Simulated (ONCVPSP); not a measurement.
**Run report: V, pseudopotential generation**

System: vanadium (V, Z = 23), core [Ne], reference valence 3s2 3p6 3d2 (an ion of charge +3), valence charge 13.
Method: ONCV potential, PBE, scalar-relativistic, made with ONCVPSP 4.0.1.

Key numbers:

- outcome: generated
- cutoffs needed: 202 Ha and 244 Ha (the cutoffs at which the residual kinetic energy of the hardest occupied pseudo-wave falls to 1 and 0.1 mHa per electron)
- ghost test: no bound ghost flagged; GHOST(+) flagged for d at -4.0 eV (flags above 300 eV left out)
- largest excitation error: +23 meV (all-electron minus pseudo) for 3s2 3p6 3d4 4s1, out of 4 test configurations
- rms error of d²Exc/dni dnj: 2.69 mHa without and 1.97 mHa with the model core
- range over which the phases arctan(r R′/R) at the test radius agree within 0.05 rad (a looser test near the poles than one of phase shifts): s: over the whole range computed; p: up to about 0.4 Ha; d: over the whole range computed; f: not judged, local potential alone
- hardware: 1 CPU thread, shared host
- wall time: 6.6 s

Notes:

Warnings of the program, in the generation or the tests: wellstate: negative energy specified for n= 4 l= 0; wellstate: negative energy specified for n= 4 l= 2.

Input file:
```
# ATOM AND REFERENCE CONFIGURATION
# atsym  z   nc   nv     iexc    psfile
  V 23.00    3    3        4      upf
#
#   n    l    f
    1    0    2.00
    2    0    2.00
    2    1    6.00
    3    0    2.00
    3    1    6.00
    3    2    2.00
#
# PSEUDOPOTENTIAL AND OPTIMIZATION
# lmax
    2
#
#   l,   rc,      ep,       ncon, nbas, qcut
    0    1.15    0.00    4    9    8.20
    1    1.45    0.00    4    7    8.20
    2    1.10    0.00    5    9    9.60
#
# LOCAL POTENTIAL
# lloc, lpopt,  rc(5),   dvloc0
    4    5    0.75    1.00
#
# VANDERBILT-KLEINMAN-BYLANDER PROJECTORs
# l, nproj, debl
    0    2    2.10
    1    1    0.40
    2    3    1.20
#
# MODEL CORE CHARGE
# icmod, fcfact, rcfact
    2    0.50    0.65
#
# LOG DERIVATIVE ANALYSIS
# epsh1, epsh2, depsh
   -5.00    5.00    0.04
#
# OUTPUT GRID
# rlmax, drl
    6.00    0.01
#
# TEST CONFIGURATIONS
# ncnf
    4
# nvcnf
#   n    l    f
    4
    3    0    2.00
    3    1    6.00
    3    2    3.00
    4    0    2.00
#
    4
    3    0    2.00
    3    1    6.00
    3    2    3.00
    4    0    1.00
#
    3
    3    0    2.00
    3    1    6.00
    3    2    3.00
#
    4
    3    0    2.00
    3    1    6.00
    3    2    4.00
    4    0    1.00
#
```

Launched with:
```bash
oncvpsp.x < V.dat > V.out
```

The program's output (extracts):
```
ONCVPSP  (Optimized Norm-Conservinng Vanderbilt PSeudopotential)
scalar-relativistic version 4.0.1

#   n    l    f        energy (Ha)
    1    0    2.00    -1.9841992E+02
    2    0    2.00    -2.3431831E+01
    2    1    6.00    -1.9774793E+01
    3    0    2.00    -3.8143329E+00
    3    1    6.00    -2.8404479E+00
    3    2    2.00    -1.3580837E+00

Reference configufation results
  iterations    23
  all-electron total energy (Ha)   -9.47133633D+02

Begin loop to  construct optimized pseudo wave functions
and semi-local pseudopoentials for all angular momenta

WARNING wellstate: negative energy specified for n= 4 l=  0
WARNING scattering state with energy  0.25000000
WARNING will be used for the first projector

   Wellstate for l =  0  n =  6
     eigenvalue =   0.2500
     asymptotic potential =   0.7500
     half-point radius =  5.2906

Calculating optimized projector #   1

 for l=   0

    Fraction of norm inside rc  0.763473
    Optimizing pswf for qcut=   8.19 a_B^-1,  ecut=  33.53 Ha
    Residual kinetic energy error=  3.21D-04 Ha

    Energy error per electron        Cutoff
         Ha          eV             Ha
         0.01000     0.27211       23.40
         0.00100     0.02721       30.07
         0.00010     0.00272       77.13
         0.00001     0.00027      178.50

Calculating optimized projector #   2

 for l=   0

    Fraction of norm inside rc  0.017432
    Optimizing pswf for qcut=   8.19 a_B^-1,  ecut=  33.53 Ha
    Residual kinetic energy error=  7.01D-05 Ha

    Energy error per electron        Cutoff
         Ha          eV             Ha
         0.01000     0.27211       15.24
         0.00100     0.02721       25.41
         0.00010     0.00272       32.59
         0.00001     0.00027       60.32

Calculating optimized projector #   1

 for l=   1

    Fraction of norm inside rc  0.875210
    Optimizing pswf for qcut=   8.20 a_B^-1,  ecut=  33.60 Ha
    Residual kinetic energy error=  2.78D-06 Ha

    Energy error per electron        Cutoff
         Ha          eV             Ha
         0.01000     0.27211       18.00
         0.00100     0.02721       23.34
         0.00010     0.00272       27.89
         0.00001     0.00027       31.50

WARNING wellstate: negative energy specified for n= 4 l=  2
WARNING scattering state with energy  0.25000000
WARNING will be used for the first projector

   Wellstate for l =  2  n =  5
     eigenvalue =   0.2500
     asymptotic potential =   0.7500
     half-point radius =  4.2070

   Wellstate for l =  2  n =  5
     eigenvalue =   1.4500
     asymptotic potential =   1.9500
     half-point radius =  2.4601

Calculating optimized projector #   1

 for l=   2

    Fraction of norm inside rc  0.523293
    Optimizing pswf for qcut=   9.62 a_B^-1,  ecut=  46.24 Ha
    Residual kinetic energy error=  1.19D-02 Ha

    Energy error per electron        Cutoff
         Ha          eV             Ha
         0.01000     0.27211       47.80
         0.00100     0.02721      202.25
         0.00010     0.00272      244.32
         0.00001     0.00027      267.94

Calculating optimized projector #   2

 for l=   2

    Fraction of norm inside rc  0.045205
    Optimizing pswf for qcut=   9.62 a_B^-1,  ecut=  46.24 Ha
    Residual kinetic energy error=  2.64D-03 Ha

    Energy error per electron        Cutoff
         Ha          eV             Ha
         0.01000     0.27211       38.58
         0.00100     0.02721       51.56
         0.00010     0.00272       98.06
         0.00001     0.00027      221.27

Calculating optimized projector #   3

 for l=   2

    Fraction of norm inside rc  0.039058
    Optimizing pswf for qcut=   9.62 a_B^-1,  ecut=  46.24 Ha
    Residual kinetic energy error=  4.84D-03 Ha

    Energy error per electron        Cutoff
         Ha          eV             Ha
         0.01000     0.27211       41.78
         0.00100     0.02721       59.09
         0.00010     0.00272      201.17
         0.00001     0.00027      343.11

Construct Vanderbilt / Kleinmman-Bylander projectors

B matrix Hermiticity error, ll=   0
   1   2    2.6436E-04

  Orthonormal projector coefficients  1.9170E+01  2.7080E+00

B matrix Hermiticity error, ll=   2
   1   2   -9.9420E-05
   1   3   -1.7595E-04
   2   3   -2.8062E-05

  Orthonormal projector coefficients -1.6748E+02 -1.3053E+01 -3.7476E+00

Model core correction analysis
  based on d2Exc/dn_idn_j

d2excae - all-electron derivatives

   -4.394872D-02   -4.077713D-02   -3.229134D-02
   -4.077748D-02   -3.904986D-02   -3.197964D-02
   -3.229193D-02   -3.197996D-02   -3.081816D-02

d2excps - pseudofunction derivatives with no core correction

   -4.527016D-02   -4.252840D-02   -3.571917D-02
   -4.252868D-02   -4.072095D-02   -3.539199D-02
   -3.571963D-02   -3.539219D-02   -3.354472D-02

rms 2nd derivative error    2.685210E-03

amplitude prefactor, scale prefactor
   12.5019    1.1585

d2excps - pseudofunction derivatives with core correction

   -4.279668D-02   -4.079552D-02   -3.492703D-02
   -4.079574D-02   -3.940867D-02   -3.467742D-02
   -3.492741D-02   -3.467764D-02   -3.306516D-02

rms 2nd derivative error    1.970723E-03

Pseudoatom total energy  -69.680714

Diagnostic tests using Vanderbilt-Kleinman-Bylander pseudopotentials
  1 or more projectors used as specified by nproj input data

   l    rcore       rmatch      e in        delta e   norm test  slope test

   0   1.1560300   1.1911296  -3.8143329  -0.0000222   1.0001290   1.0001505
   0   1.1560300   1.1911296   0.2500000   0.0000342   1.0004249   1.0004249

   1   1.4510834   1.4951414  -2.8404479  -0.0000063   0.9999935   1.0000057

   2   1.1020093   1.1354687  -1.3580837  -0.0000015   1.0000881   1.0000590
   2   1.1020093   1.1354687   0.2500000   0.0000203   1.0002611   1.0002611
   2   1.1020093   1.1354687   1.4500000  -0.0000022   1.0003155   1.0003155

 Testing for bound ghosts
   n   l    E NL Schr. Eq   E Basis Diag.   E Cutoff

   1   0       -3.814355       -3.814242    261.05

   2   1       -2.840454       -2.840436     73.84

   3   2       -1.358085       -1.344167    455.81

 Testing for highly-localized positive-energy ghosts
       l    <radius>/rc     E Basis Diag.   E Cutoff

       0        0.689236       11.723081    261.05  WARNING - GHOST(+)

       2        0.498774       -0.145972    455.81  WARNING - GHOST(+)

       2        0.471181       77.158954    455.81  WARNING - GHOST(+)

       2        0.613379      144.035420    455.81  WARNING - GHOST(+)

Test configuration 0

   n   l     f        eae           eps        diff
   1   0  2.0000 -198.41992404
   2   0  2.0000  -23.43183050
   2   1  6.0000  -19.77479297
   3   0  2.0000   -3.81433292   -3.81435511   -2.22D-05
   3   1  6.0000   -2.84044788   -2.84045416   -6.28D-06
   3   2  2.0000   -1.35808365   -1.35808512   -1.47D-06

    Total energies and differences
      AE_ref= -9.47133633D+02  AE_tst= -9.47133633D+02  dif=  0.00D+00
      PS_ref= -6.96807136D+01  PS_tst= -6.96807136D+01  dif= -4.26D-14
      PSP excitation error=  4.26D-14

Test configuration 1

   n   l     f        eae           eps        diff
   1   0  2.0000 -197.14807409
   2   0  2.0000  -22.14661950
   2   1  6.0000  -18.49072643
   3   0  2.0000   -2.58110520   -2.58083795    2.67D-04
   3   1  6.0000   -1.61848644   -1.61822041    2.66D-04
   3   2  3.0000   -0.18979533   -0.19028857   -4.93D-04
   4   0  2.0000   -0.17280409   -0.17271236    9.17D-05

    Total energies and differences
      AE_ref= -9.47133633D+02  AE_tst= -9.49005210D+02  dif= -1.87D+00
      PS_ref= -6.96807136D+01  PS_tst= -7.15526831D+01  dif= -1.87D+00
      PSP excitation error=  3.93D-04

Test configuration 2

   n   l     f        eae           eps        diff
   1   0  2.0000 -197.43076835
   2   0  2.0000  -22.42319692
   2   1  6.0000  -18.76782757
   3   0  2.0000   -2.86038284   -2.86020352    1.79D-04
   3   1  6.0000   -1.89813177   -1.89788080    2.51D-04
   3   2  3.0000   -0.46424935   -0.46487232   -6.23D-04
   4   0  1.0000   -0.40059060   -0.40045852    1.32D-04

    Total energies and differences
      AE_ref= -9.47133633D+02  AE_tst= -9.48720952D+02  dif= -1.59D+00
      PS_ref= -6.96807136D+01  PS_tst= -7.12685146D+01  dif= -1.59D+00
      PSP excitation error=  4.81D-04

Test configuration 3

   n   l     f        eae           eps        diff
   1   0  2.0000 -197.76674271
   2   0  2.0000  -22.75059963
   2   1  6.0000  -19.09595418
   3   0  2.0000   -3.18898994   -3.18897620    1.37D-05
   3   1  6.0000   -2.22640120   -2.22620376    1.97D-04
   3   2  3.0000   -0.78337509   -0.78420144   -8.26D-04

    Total energies and differences
      AE_ref= -9.47133633D+02  AE_tst= -9.48195594D+02  dif= -1.06D+00
      PS_ref= -6.96807136D+01  PS_tst= -7.07432613D+01  dif= -1.06D+00
      PSP excitation error=  5.87D-04

Test configuration 4

   n   l     f        eae           eps        diff
   1   0  2.0000 -197.01757184
   2   0  2.0000  -21.99464853
   2   1  6.0000  -18.34075845
   3   0  2.0000   -2.44661560   -2.44579925    8.16D-04
   3   1  6.0000   -1.48955382   -1.48854975    1.00D-03
   3   2  4.0000   -0.08925490   -0.08941886   -1.64D-04
   4   0  1.0000   -0.14238486   -0.14212389    2.61D-04

    Total energies and differences
      AE_ref= -9.47133633D+02  AE_tst= -9.48983690D+02  dif= -1.85D+00
      PS_ref= -6.96807136D+01  PS_tst= -7.15316320D+01  dif= -1.85D+00
      PSP excitation error=  8.61D-04
```

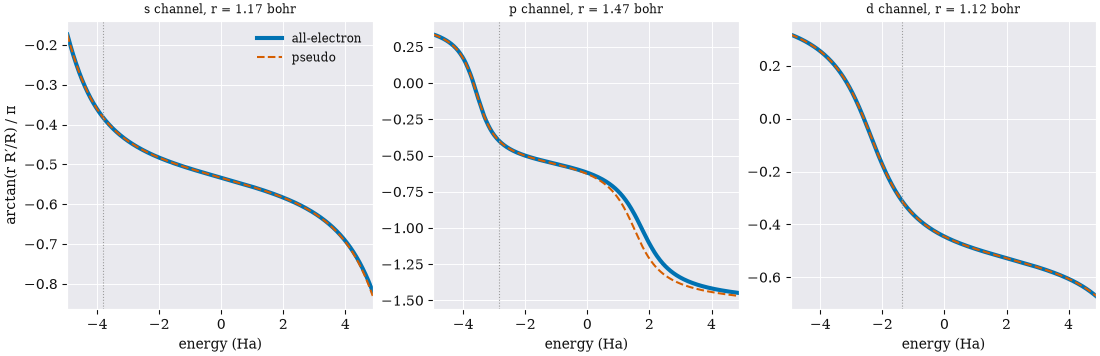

Figure 1. Unwrapped phase arctan(r R′/R) in units of π against energy, all-electron (solid) and pseudo (dashed); the pseudo phase is matched to the all-electron one at the reference energy. Here R(r) is the radial function. The dotted line marks the reference energy of the channel. Not drawn: f: not judged.

- Range over which the phases agree within 0.05 rad: s: over the whole range drawn; p: up to about 0.4 Ha; d: over the whole range drawn.
- Ghost states: the plot shows none: the two phases stay within 0.37 rad of each other in all channels drawn. The separate test gives: no bound ghost flagged; GHOST(+) flagged for d at -4.0 eV (flags above 300 eV left out).

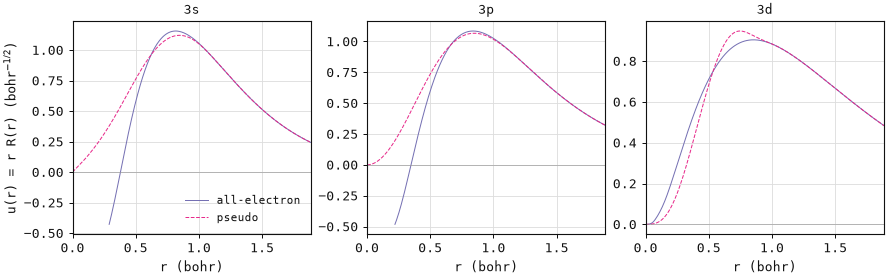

Figure 2. Partial waves u(r) = r R(r), all-electron (solid) and pseudo (dashed). The innermost oscillations of some all-electron curves aren't drawn. Reference configuration 3s2 3p6 3d2.

- Matching radii: 3s at 1.15 bohr; 3p at 1.45 bohr; 3d at 1.10 bohr. The curves merge smoothly, so the plot gives these only roughly.
- Nodes of the pseudo-waves: 3s has no node; 3p has no node; 3d has no node.

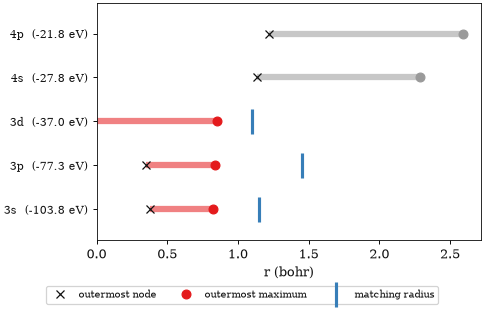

Figure 3. Outer shells of the all-electron reference atom: each bar runs from the outermost node (or the nucleus) to the outermost maximum of u(r); the tick is the radius chosen for the pseudo-wave. Shells without a tick have no pseudo-wave of their own. Levels, nodes and maxima are from ld1.x, scalar-relativistic.

- Radii against the shells: 3s: 1.15 bohr, outside the maximum; 3p: 1.45 bohr, outside the maximum; 3d: 1.10 bohr, outside the maximum.

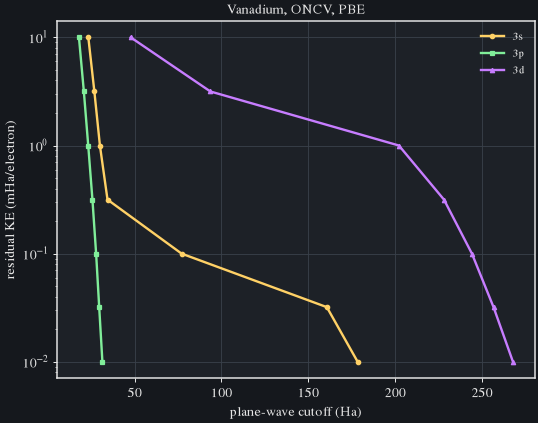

Figure 4. Residual kinetic energy of the pseudo-waves (the first of each channel, and further valence shells) beyond the plane-wave cutoff, as the generator prints it.

- Hardest wave at 1 mHa per electron: 3d, with rc = 1.10 bohr and qcut = 9.6 1/bohr. The optimisation minimises, but can't always remove, the kinetic energy above qcut²/2 = 46.1 Ha, and a larger rc would as a rule soften the wave at some cost in transferability.
- Cutoffs for the occupied states: 202 Ha for 1 mHa and 244 Ha for 0.1 mHa per electron. The first is set by 3d.
- Cutoffs for 1 mHa per electron: 3d: 202 Ha; 3s: 30 Ha; 3p: 23 Ha.
